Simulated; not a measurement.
# 1T-PbI2 bilayer (AA) in a perpendicular field, part 2 of 2

Wanted: the out-of-plane response of the 1T-PbI2 bilayer (AA). A positive field points along +c.

Plane-wave DFT, PBE-D3(BJ), built-in PAW.

So far. Step 2 (Relaxation): The lattice constant a goes from 4.660 to 4.554 Å.

## Step 3: Atoms held, field 0, start network

A sawtooth potential applies the field, turning back in the middle of the vacuum. With the dipole correction the typed value is the field outside the slab. The induced dipole is small, so the SCF threshold is tight.

The cell differs from the one that the last finished run ended in (c 44.778 → 28.808 Å).

Contents of input.yaml:

```yaml
crystal:
  lattice:
    - [4.5543712259, 0.0, 0.0]
    - [-2.277185613, 3.9442011799, 0.0]
    - [0.0, 0.0, 28.8084668109]
  atoms:
    - { symbol: I, position: [0.6666666667, 0.3333333333, 0.3124081562] }
    - { symbol: Pb, position: [0.0, 0.0, 0.3783825918] }
    - { symbol: I, position: [0.3333333333, 0.6666666667, 0.444161441] }
    - { symbol: I, position: [0.6666666667, 0.3333333333, 0.555838559] }
    - { symbol: Pb, position: [0.0, 0.0, 0.6216174082] }
    - { symbol: I, position: [0.3333333333, 0.6666666667, 0.6875918438] }
kpoints:
  mp_grid: { grid: [12, 12, 1] }
  band_path:
    path: [[0, 0, 0], [0.5, 0, 0], [0.33333333, 0.33333333, 0], [0, 0, 0]]
    npoints: 16
hamiltonian:
  xc: pbe
  dispersion: d3bj
scf:
  occupations: { method: fermi_dirac, width: 0.02585 }
  convergence: { dr2_threshold: 1.0e-10 }
efield:
  axis: 3
  dipole_correction: true
  ramp_position: 0.97
  ramp_width: 0.06
  amplitude: 0
output:
  dos: { projected: true, e_range: [-6, 5] }
  write_potential: true
  write_density: true
  volumetric_format: npy
  elf: true
```

Launch:

```
> dft run input.yaml --threads 4 --pin off --max-ram 8192MiB --backend cpu --events-out ev --progress --plain --runs-dir out
```

Numbers of over 12 decimals in the logs are rounded to 6 here.

The log of the run:

```text
[...]
Crystal: 6 atoms, lattice volume = 517.497 Å³
Basis set: ecut = 420 eV, 10159 PW (Γ)
Bands: 58, of which v1, the nominal top of the filled ones, is band 48 counted from 1 (47 counted from 0)
Symmetry: 6 space group operations
k-points: 19 of 144 (time reversal used)
[...]
SCF iter   1: F=—  HF=-53869.964818 eV  |F-HF|=—  |Δ(HF+E_count)|=         —  Δρ=5.73e-4  dr2=8.30e-3  ethr=1.77e-3  p=0.000 e·Å  D=2.73e-14 V/Å  ΔV_dip=-0.00 eV  dr2_dipole=3.30e-8  V_vac-E_F(+/−)=5.13/5.13 eV  ⟨swp⟩=13.4  Hψ=5937  notcnv=0
efield: sawtooth ramp at fractional position 0.9700 (set: `efield.ramp_position`, or a place that a band, a saddle search or an elastic batch's reference lends), width 0.0600; the density the first Hamiltonian is built on has a dipole p = 0.000 e·Å; the dipole correction subtracts the counter field D = 2.73e-14 V/Å, which shifts the + side's vacuum level by -0.00 eV against the − side's; the planar-averaged density in the ramp window peaks in size at 1.4e-6 e/Å³
[...]
SCF iter   2: F=—  HF=-53869.968148 eV  |F-HF|=—  |Δ(HF+E_count)|=   3.33e-3  Δρ=5.65e-4  dr2=1.11e-2  ethr=8.65e-6  p=-0.000 e·Å  D=-4.26e-5 V/Å  ΔV_dip=0.00 eV  dr2_dipole=2.33e-7  V_vac-E_F(+/−)=5.00/5.00 eV  ⟨swp⟩=3.0  Hψ=2476  notcnv=0  defer=70
[...]
SCF iter  11: F=-53869.967276 eV  HF=-53869.967276 eV  |F-HF|=0.00e0  |Δ(HF+E_count)|=  4.95e-10  Δρ=5.67e-8  dr2=1.71e-11  ethr=1.00e-12  p=-0.000 e·Å  D=-4.94e-8 V/Å  ΔV_dip=0.00 eV  dr2_dipole=1.15e-14  V_vac-E_F(+/−)=5.00/5.00 eV  ⟨swp⟩=13.3  Hψ=4028  notcnv=0
SCF 1 converged in 11 iterations: F = -53869.967276 eV  dr2 = 1.71e-11
[...]
NSCF: frozen V_eff on 49 k-points
efield: sawtooth ramp at fractional position 0.9700 (kept from the solve that this one continues, or follows in the run), width 0.0600; the density the first Hamiltonian is built on has a dipole p = -0.000 e·Å; the dipole correction subtracts the counter field D = -4.94e-8 V/Å, which shifts the + side's vacuum level by +0.00 eV against the − side's; the planar-averaged density in the ramp window peaks in size at 1.0e-6 e/Å³
[...]
SCF converged after 11 iterations
Free energy (F): -53869.967276 eV
[...]
Internal energy: -53869.967276 eV  (E = F + TS)
E sigma→0 (E₀):  -53869.967276 eV
Fermi energy:    0.460784 eV
Dipole field:    D = 0.000000 V/Å  (p = 0.000000 e·Å, saw-weighted, corrected)
Work function:   Φ+ = 4.9980 eV   Φ− = 4.9980 eV
Levels:          The Fermi level and band energies are counted from a zero that moves with the ramp; work functions are not
[...]
--- Band table (eV; the first three rows and the last of 19) ---
  k-point 0: bands = [... 44 lower, -1.4366, -1.3790, -1.3790, -0.8227, 1.6491, 1.7921, 2.5685, 2.5685, ... 6 higher]
  k-point 1: bands = [... 44 lower, -1.4516, -1.3571, -1.0911, -0.7968, 1.8691, 1.9741, 2.5444, 2.6304, ... 6 higher]
  k-point 2: bands = [... 44 lower, -1.4736, -1.3501, -0.9499, -0.8182, 2.1042, 2.2984, 2.6458, 2.7817, ... 6 higher]
  k-point 18: bands = [... 44 lower, -1.6105, -1.6105, -1.2466, -0.9222, 2.7804, 2.7804, 3.2483, 3.2483, ... 6 higher]
```

The job ended after 69 s (4 threads of Intel Xeon at 2.50GHz (Skylake/Cascade Lake), shared host; peak memory 1.6 GiB).

Numbers from this step:

| Item | Value |
| --- | --- |
| dipole along the normal | 1.15e-7 e·Å |
| gap along the path | 2.447 eV |
| smallest direct gap along the path | 2.472 eV |
| ionisation energy, upper face | 6.256 eV |
| electron affinity, upper face | 3.810 eV |
| gap, the smaller of path and mesh | 2.446 eV |

Running mean over a fixed 2.7 Å (it still follows the layers) of the planar mean; the ramp of the sawtooth is left out. Table of electron's electrostatic potential energy less the Fermi level by z:

```csv
z (Å),electron's electrostatic potential energy less the Fermi level (eV)
4,5.00
5,5.00
6,4.95
7,4.20
8,2.19
9,-0.302
10,-2.92
11,-3.46
12,-2.60
13,0.206
14,1.83
15,1.71
16,-0.334
17,-2.95
18,-3.46
19,-2.59
20,0.264
21,2.61
22,4.51
23,4.97
24,5.00
25,5.00
```

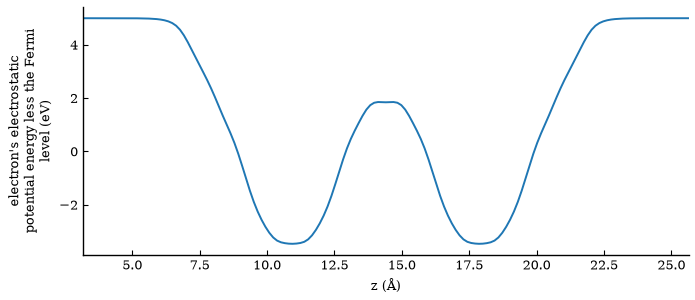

Electron's electrostatic potential energy less the Fermi level against z.

The density of states has structure finer than the step of the table below, so its rows give means over 0.5 eV, whole bins alone (the curve runs from -6 to 3.18 eV). Peaks (eV: height): -2.20: 18.6, -2.09: 16.2, -2.00: 17.5, -1.86: 16.5, -1.40: 19.0, 2.60: 23.8, 2.68: 22.6.

Density of states against energy, zero at the Fermi level of the run, which the smearing sets inside the gap; means over each step:

```csv
energy (eV),density of states (states/eV a cell)
-5.0,0
-4.5,0.371
-4.0,4.83
-3.5,6.72
-3.0,8.24
-2.5,8.69
-2.0,11.3
-1.5,7.31
-1.0,0.105
-0.5,0
0.0,0
0.5,0
1.0,0.00691
1.5,0.916
2.0,6.40
2.5,11.1
```

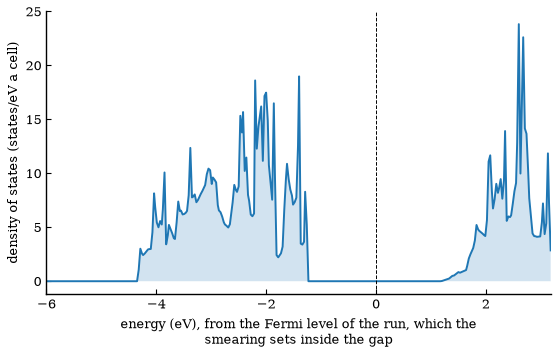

Density of states, plotted against energy.

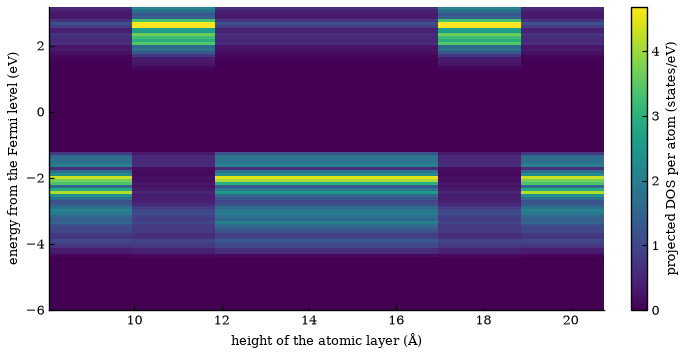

Projected DOS per atom over height of the atomic layer and energy from the Fermi level. Layers: I Pb I I Pb I from below.

Electronic bands along the path, in eV, zero at the Fermi level of the run, which the smearing sets inside the gap:

```csv
point,band 45,band 46,band 47,band 48,band 49,band 50,band 51,band 52
Γ,-1.90,-1.84,-1.84,-1.28,1.19,1.33,2.11,2.11
M,-2.13,-2.00,-1.93,-1.69,1.82,2.03,2.60,2.64
K,-2.07,-2.07,-1.71,-1.38,2.32,2.32,2.79,2.79
Γ,-1.90,-1.84,-1.84,-1.28,1.19,1.33,2.11,2.11
```

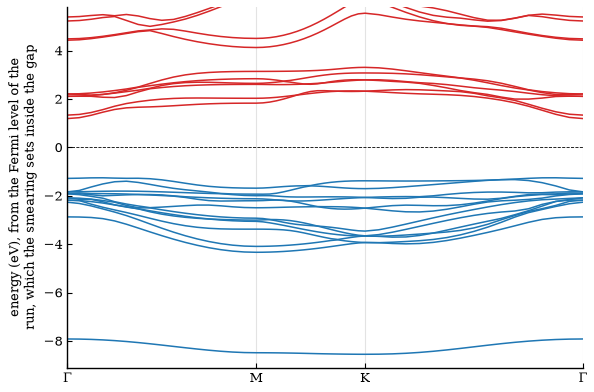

Electronic bands along the path; lines of filled and empty bands in two colours.

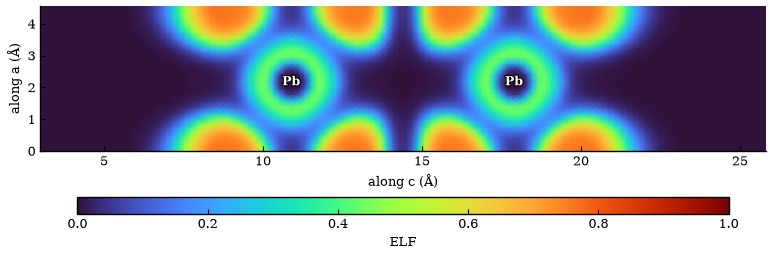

ELF in the ca plane at fractional y = 0.000, with atoms of Pb within 0.2 Å of it. It is the smooth field of the valence electrons, not physical close to the nuclei. The map starts off the cell's origin, so that atoms lie inside it. The far vacuum is left out of the map.

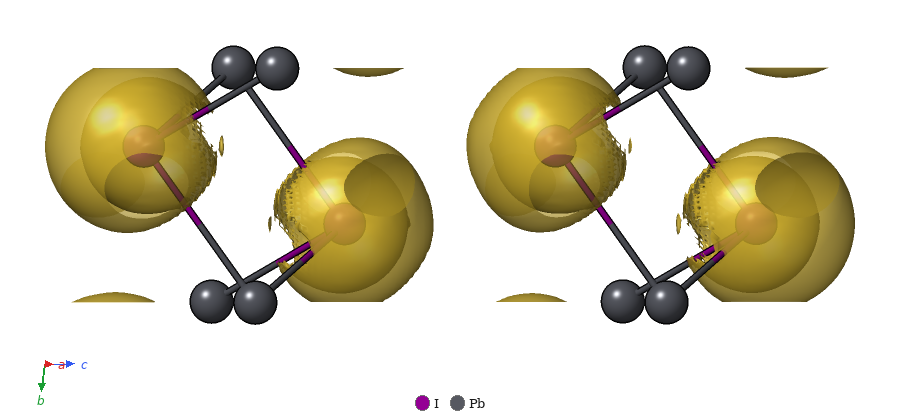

Surface of ELF = 0.72.

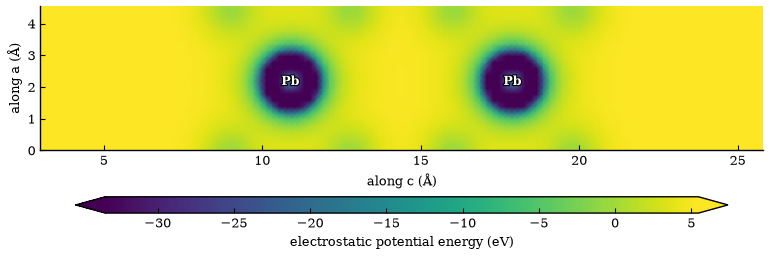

Electrostatic potential energy in the ca plane at fractional y = 0.000, with atoms of Pb within 0.2 Å of it. With pseudopotentials it is smooth inside the atoms' cores, unlike the true potential. The map starts off the cell's origin, so that atoms lie inside it. The far vacuum is left out of the map.

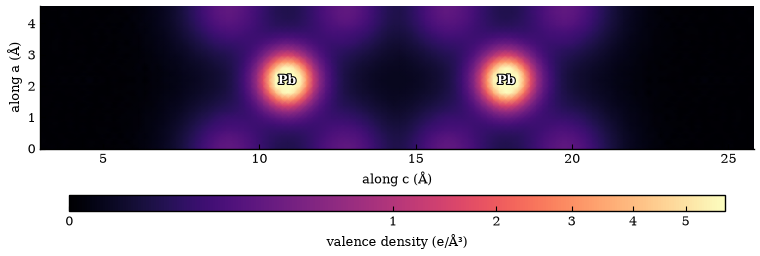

Valence density in the ca plane at fractional y = 0.000, with atoms of Pb within 0.2 Å of it. It is the smooth field of the valence electrons, not physical close to the nuclei. The map starts off the cell's origin, so that atoms lie inside it. The colour scale is stretched toward low values. The far vacuum is left out of the map.

The gap is 2.45 eV, with the valence edge 6.26 eV and the conduction edge 3.81 eV under the upper vacuum level. Spin-orbit coupling, left out in this run, matters for the bands of elements this heavy.

## Step 4: Atoms held, field 0.1 V/Å

Edit input.yaml of step 3 so:

```diff
@@ -26,7 +26,6 @@
   dipole_correction: true
-  ramp_position: 0.97
-  ramp_width: 0.06
-  amplitude: 0
+  ramp_position: 0.9684
+  ramp_width: 0.0632
+  amplitude: 0.1
 output:
-  dos: { projected: true, e_range: [-6, 5] }
   write_potential: true
@@ -34,2 +33 @@
   volumetric_format: npy
-  elf: true
```

The log of the run:

```text
[...]
Crystal: 6 atoms, lattice volume = 517.497 Å³
Basis set: ecut = 420 eV, 10159 PW (Γ)
Bands: 58, of which v1, the nominal top of the filled ones, is band 48 counted from 1 (47 counted from 0)
Symmetry: 6 space group operations
k-points: 19 of 144 (time reversal used)
[...]
k-point 0: bands = [... 44 lower, -1.4305, -1.3396, -1.3396, -0.8181, 1.6216, 1.8189, 2.5333, 2.5333, ... 6 higher]
  k-point 1: bands = [... 44 lower, -1.4834, -1.3213, -1.0965, -0.7864, 1.8358, 2.0060, 2.5077, 2.5972, ... 6 higher]
  k-point 2: bands = [... 44 lower, -1.4947, -1.3201, -0.9741, -0.7926, 2.0827, 2.3177, 2.6272, 2.7496, ... 6 higher]
  k-point 18: bands = [... 44 lower, -1.6095, -1.5920, -1.2604, -0.9089, 2.7645, 2.7757, 3.2517, 3.2638, ... 6 higher]
[key lines of the parts left out:]
SCF converged after 13 iterations
Free energy (F): -53869.972921 eV
Fermi energy:    0.457598 eV
Dipole field:    D = 0.039479 V/Å  (p = 0.112905 e·Å, saw-weighted, corrected)
```

Run time: 71 s. Hardware: 4 threads; peak memory 1.4 GiB.

The dipole is 0.113 e·Å, and the gap 2.405 eV.

## Step 5: Single point, field -0.1 V/Å

Edit input.yaml of step 4 so:

```diff
@@ -28,3 +28,3 @@
   ramp_width: 0.0632
-  amplitude: 0.1
+  amplitude: -0.1
 output:
```

The log of the run:

```text
[...]
Crystal: 6 atoms, lattice volume = 517.497 Å³
Basis set: ecut = 420 eV, 10159 PW (Γ)
Bands: 58, of which v1, the nominal top of the filled ones, is band 48 counted from 1 (47 counted from 0)
Symmetry: 6 space group operations
k-points: 19 of 144 (time reversal used)
[...]
k-point 0: bands = [... 44 lower, -1.4305, -1.3396, -1.3396, -0.8181, 1.6216, 1.8189, 2.5333, 2.5333, ... 6 higher]
  k-point 1: bands = [... 44 lower, -1.4834, -1.3213, -1.0965, -0.7864, 1.8358, 2.0060, 2.5077, 2.5972, ... 6 higher]
  k-point 2: bands = [... 44 lower, -1.4947, -1.3201, -0.9741, -0.7926, 2.0827, 2.3177, 2.6272, 2.7496, ... 6 higher]
  k-point 18: bands = [... 44 lower, -1.6095, -1.5920, -1.2604, -0.9089, 2.7645, 2.7757, 3.2517, 3.2638, ... 6 higher]
[key lines of the parts left out:]
SCF converged after 13 iterations
Free energy (F): -53869.972921 eV
Fermi energy:    0.457598 eV
Dipole field:    D = -0.039479 V/Å  (p = -0.112905 e·Å, saw-weighted, corrected)
```

The job ended after 71 s (4 threads; peak memory 1.4 GiB; 3.8 min of CPU time).

The dipole is -0.113 e·Å, and the gap 2.405 eV.

## Step 6: Single point, field 0.2 V/Å

Edit input.yaml of step 5 so:

```diff
@@ -28,3 +28,3 @@
   ramp_width: 0.0632
-  amplitude: -0.1
+  amplitude: 0.2
 output:
```

The log of the run:

```text
[...]
Crystal: 6 atoms, lattice volume = 517.497 Å³
Basis set: ecut = 420 eV, 10159 PW (Γ)
Bands: 58, of which v1, the nominal top of the filled ones, is band 48 counted from 1 (47 counted from 0)
Symmetry: 6 space group operations
k-points: 19 of 144 (time reversal used)
[...]
k-point 0: bands = [... 44 lower, -1.4132, -1.2735, -1.2735, -0.8045, 1.5656, 1.8725, 2.4719, 2.4719, ... 6 higher]
  k-point 1: bands = [... 44 lower, -1.4772, -1.2585, -1.1096, -0.7582, 1.7752, 2.0620, 2.4468, 2.5363, ... 6 higher]
  k-point 2: bands = [... 44 lower, -1.4854, -1.2622, -1.0216, -0.7406, 2.0330, 2.3591, 2.5850, 2.6901, ... 6 higher]
  k-point 18: bands = [... 44 lower, -1.5911, -1.5568, -1.2965, -0.8742, 2.7313, 2.7513, 3.2729, 3.2948, ... 6 higher]
[key lines of the parts left out:]
SCF converged after 13 iterations
Free energy (F): -53869.989859 eV
Fermi energy:    0.453784 eV
Dipole field:    D = 0.078973 V/Å  (p = 0.225852 e·Å, saw-weighted, corrected)
```

Wall time 75 s (4 threads); peak memory 1.4 GiB.

The dipole is 0.226 e·Å, and the gap 2.300 eV.

## Step 7: Atoms held, field 0.3 V/Å

Edit input.yaml of step 6 so:

```diff
@@ -26,5 +26,5 @@
   dipole_correction: true
-  ramp_position: 0.9684
-  ramp_width: 0.0632
-  amplitude: 0.2
+  ramp_position: 0.9659
+  ramp_width: 0.0682
+  amplitude: 0.3
 output:
```

The log of the run:

```text
[...]
Crystal: 6 atoms, lattice volume = 517.497 Å³
Basis set: ecut = 420 eV, 10159 PW (Γ)
Bands: 58, of which v1, the nominal top of the filled ones, is band 48 counted from 1 (47 counted from 0)
Symmetry: 6 space group operations
k-points: 19 of 144 (time reversal used)
[...]
k-point 0: bands = [... 44 lower, -1.3879, -1.2026, -1.2026, -0.7823, 1.5013, 1.9327, 2.4055, 2.4055, ... 6 higher]
  k-point 1: bands = [... 44 lower, -1.4215, -1.1905, -1.1233, -0.7176, 1.7087, 2.1194, 2.3841, 2.4701, ... 6 higher]
  k-point 2: bands = [... 44 lower, -1.4709, -1.1978, -1.0723, -0.6813, 1.9719, 2.3979, 2.5427, 2.6246, ... 6 higher]
  k-point 18: bands = [... 44 lower, -1.5599, -1.5098, -1.3460, -0.8271, 2.6857, 2.7117, 3.3077, 3.3364, ... 6 higher]
[key lines of the parts left out:]
SCF converged after 14 iterations
Free energy (F): -53870.018094 eV
Fermi energy:    0.450765 eV
Dipole field:    D = 0.118491 V/Å  (p = 0.338868 e·Å, saw-weighted, corrected)
```

Wall time 78 s (4 threads); peak memory 1.4 GiB; 3.8 min of CPU time.

The dipole is 0.339 e·Å, and the gap 2.172 eV.

## Step 8: Response, atoms held

This step: plane-wave DFT, PBE-D3(BJ), built-in PAW; response to a field along the normal, atoms held.

The dipoles give the slope, and the difference of two potentials shows where the field is screened.

This step gave:

```yaml
equivalent_conductor_thickness_p_eps_0ae: 11.37 Å
distance_between_the_outer_atoms: 10.81 Å
```

Table of dipole of the cell by applied field:

```csv
applied field (V/Å),dipole of the cell (e·Å)
-0.100,-0.113
0.000,0
0.100,0.113
0.200,0.226
0.300,0.339
```

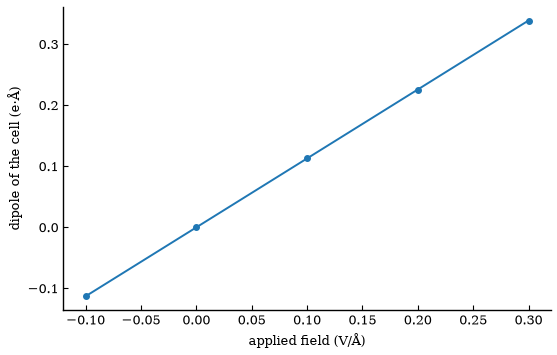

Dipole of the cell against applied field.

Local field over the applied field, running mean. From the potentials at -0.1 and 0.1 V/Å; running mean over 2.8 Å. Local field over applied field against z:

```csv
z (Å),local field over applied field
5,0.995
6,0.956
7,0.780
8,0.478
9,0.202
10,0.0967
11,0.0857
12,0.105
13,0.215
14,0.340
15,0.326
16,0.184
17,0.0969
18,0.0856
19,0.105
20,0.244
21,0.538
22,0.828
23,0.970
24,0.997
```

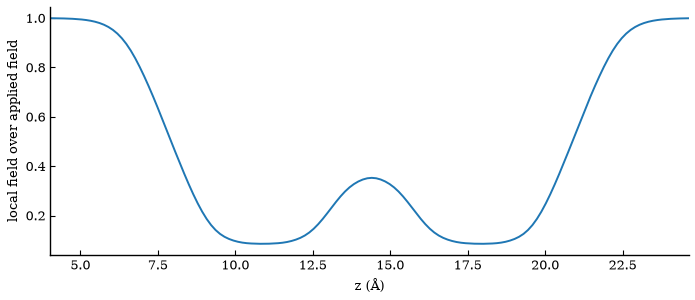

Local field over applied field, plotted against z.

The induced electron density oscillates, so the rows of the table below give means over windows of 3.46 Å about each position, cut where the curve ends. Its maxima inside the range that stand out by 2 % of the span (Å: e/Å³ per V/Å): 7.9: 0.00328, 11.4: 4.5e-4, 15.1: 0.00225, 18.4: 4.7e-4. Its minima: 10.4: -4.7e-4, 13.7: -0.00225, 17.4: -4.5e-4, 20.9: -0.00328.

Electrons, planar mean, per unit field. The induced electron density by z; means over each step:

```csv
z (Å),induced electron density (e/Å³ per V/Å)
5.76,4.4e-4
9.22,9.6e-4
12.68,-6.7e-4
16.14,6.6e-4
19.60,-9.7e-4
23.06,-4.5e-4
```

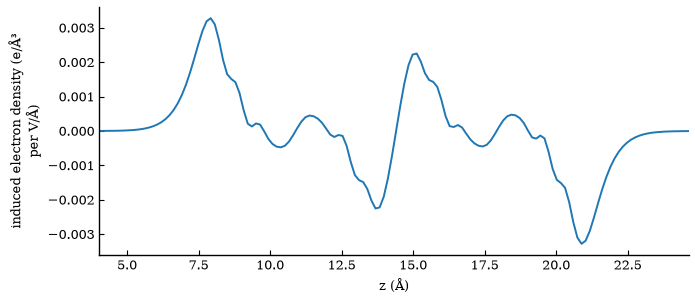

Induced electron density against z.

The smaller of the gaps on the path and on the k-mesh, counted as 0 under 0.03 eV. Gap against applied field:

```csv
applied field (V/Å),gap (eV)
-0.100,2.41
0.000,2.45
0.100,2.41
0.200,2.30
0.300,2.17
```

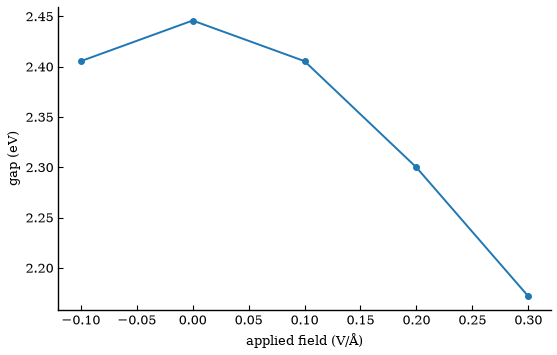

Gap, plotted against applied field.

By hand: between -0.1 and 0.1 V/Å the dipole changes by 0.2258 e·Å, a slope of 1.129 e·Å²/V. A perfect conductor of thickness t has p = ε₀AEt, so t = 180.95 × 1.129 / 17.963 = 11.37 Å (e/ε₀ = 180.95 V·Å, A in Å²).

The induced dipole is that of a conductor 11.37 Å thick.

## Step 9: What came out

- gap without field: 2.45 eV
- ionisation energy, upper face: 6.26 eV
- electron affinity, upper face: 3.81 eV
- equivalent conductor thickness, atoms held: 11.4 Å

What this shows: The induced dipole equals that of a perfect conductor 11.37 Å thick, while the outer atoms lie 10.81 Å apart; an out-of-plane ε follows only once a thickness t is chosen, by 1 − 1/ε = 11.37 Å / t. The gap goes from 2.45 eV to 2.17 eV at 0.3 V/Å. Semilocal functionals give gaps that are too small, and excitons are not included. Atoms moved by up to 2.0 Å in the relaxation, so the end structure is to be read from its coordinates and not from the name. Spin-orbit coupling is left out, which matters for the bands of elements this heavy.

[Logs are printed without paths, hosts, clocks, repeated set-up lines and the standing remarks that a program may print on its own settings, such as how far it seeks lower states.]

[Hosts, paths, dates, database ids (printed as entryN), source tags and the programs' standing remarks are cut or masked in the printed files.]

[Maps of the electrostatic potential energy from the program leave out the sawtooth potential of an applied field or a dipole correction, so their vacuum need not be flat; planar profiles and work functions include it.]
